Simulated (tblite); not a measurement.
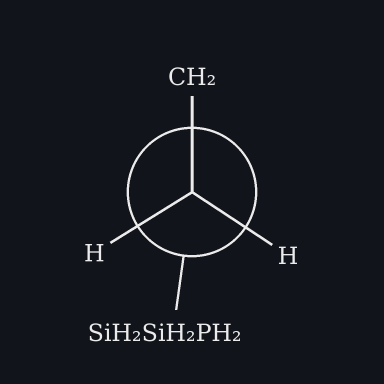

A Newman projection along the C–O bond, carbon in front; angles are drawn as computed, but eclipsed bonds slightly apart. The species is neutral and a spin doublet. The geometry was computed by an optimisation with GFN2-xTB. A GFN2-xTB frequency run at this geometry shows a minimum.

Question: Which molecule is it?

Answer: C2H10OPSi2, [CH2]CO[SiH2][SiH2]P

Question: What is the torsion angle from the front CH2 to the back SiH2SiH2PH2? The sign is positive where the front bond must turn clockwise to cover the back bond.

Answer: −172°, antiperiplanar (anti).

Cost: the GFN2-xTB harmonic vibrations run behind this (16 atoms in its input) took 0.52 s of wall time on one thread of Arm Neoverse V2, with a peak memory of 0.18 GiB. The host was shared with other jobs, which can slow a run.
